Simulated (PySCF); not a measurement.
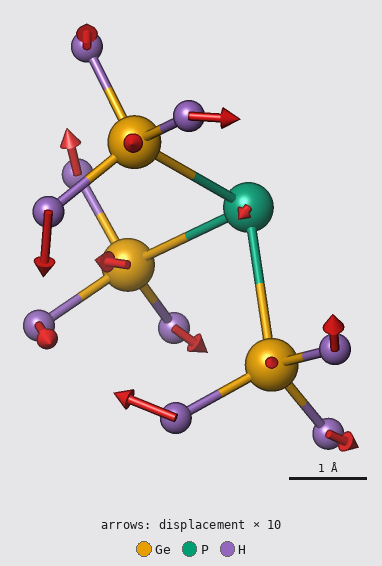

A relaxation of Ge3PH9. The starting structure is drawn; red arrows show the displacements, 10 times their true length. The two geometries are superimposed by the best rigid fit.

The picture is a ball-and-stick view, seen from a free direction.

The start comes from GFN2-xTB. Its atoms were then displaced at random by about 0.01 Å.

Theory: PBE0-D3(BJ)/def2-TZVP geometry optimisation, gas phase (PySCF 2.14.0, density-fitted response routines). 

Question: Atoms of which element are displaced furthest, and by how much?

Answer: Hydrogen: up to 0.100 Å, against 0.062 Å for germanium.

Question: Describe the change and its energy.

Answer: After 3 geometry steps the energy has fallen by 0.232 eV. The largest move after the best rigid fit is that of an H atom, 0.100 Å. Largest moves by element: H 0.100 Å, Ge 0.062 Å, P 0.023 Å. Among the contacts that change: Ge–H 1.473 → 1.537 Å, Ge–H 1.493 → 1.541 Å, Ge–P 2.269 → 2.316 Å, Ge–H 1.519 → 1.537 Å. Among the angles between lasting bonds that change: P–Ge–H 117.9° → 112.0°, H–Ge–H 104.1° → 109.2°, H–Ge–H 104.5° → 109.6°.

Cost: the PBE0-D3(BJ)/def2-TZVP geometry optimisation behind this (13 atoms in its input) took 6.5 min of wall time on 2 threads of Intel Xeon at 2.5 GHz, with a peak memory of 1.4 GiB. The host was shared, so the time is rough.
